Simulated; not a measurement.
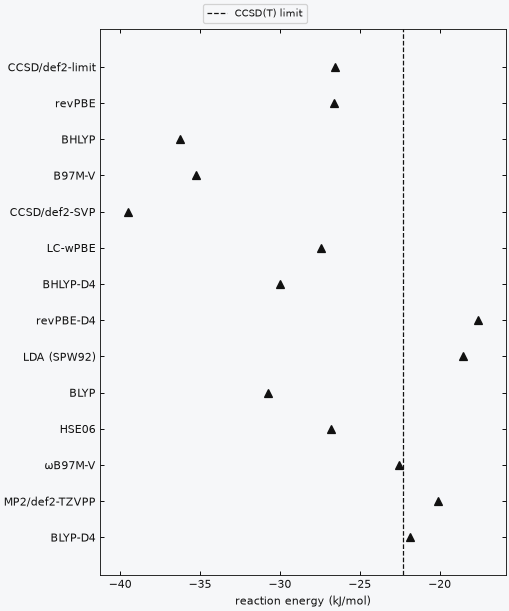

Electronic reaction energy of CH₇Al₂N ([CH3][AlH][NH][AlH2]) + H₂ ([H][H]) → Al₂NH₅ ([AlH2][NH][AlH2]) + CH₄ (C) (SMILES in brackets) at several levels (functionals in def2-TZVPP unless a basis is named), isolated molecules at PBE0-D4 triple-zeta geometries, minima by their frequencies, no zero-point or thermal terms. The line is frozen-core CCSD(T) at the basis limit (MP2 extrapolated from triple and quadruple zeta, plus CCSD(T) less MP2 in a smaller set). No dispersion term is added to revPBE, BHLYP, LC-wPBE, BLYP and HSE06. The distance of CCSD/def2-SVP and MP2/def2-TZVPP to the limit includes basis error.

Q: What range do the values span, the line included?

A: From −39.5 kJ/mol (CCSD/def2-SVP) to −17.6 kJ/mol (revPBE-D4).

Q: Which level comes closest to the line (CCSD(T) limit), and which misses most?

A: Closest ωB97M-V (−22.6 kJ/mol), against −22.3 kJ/mol; farthest CCSD/def2-SVP (−39.5 kJ/mol).

Caveats: one conformer of each flexible molecule.
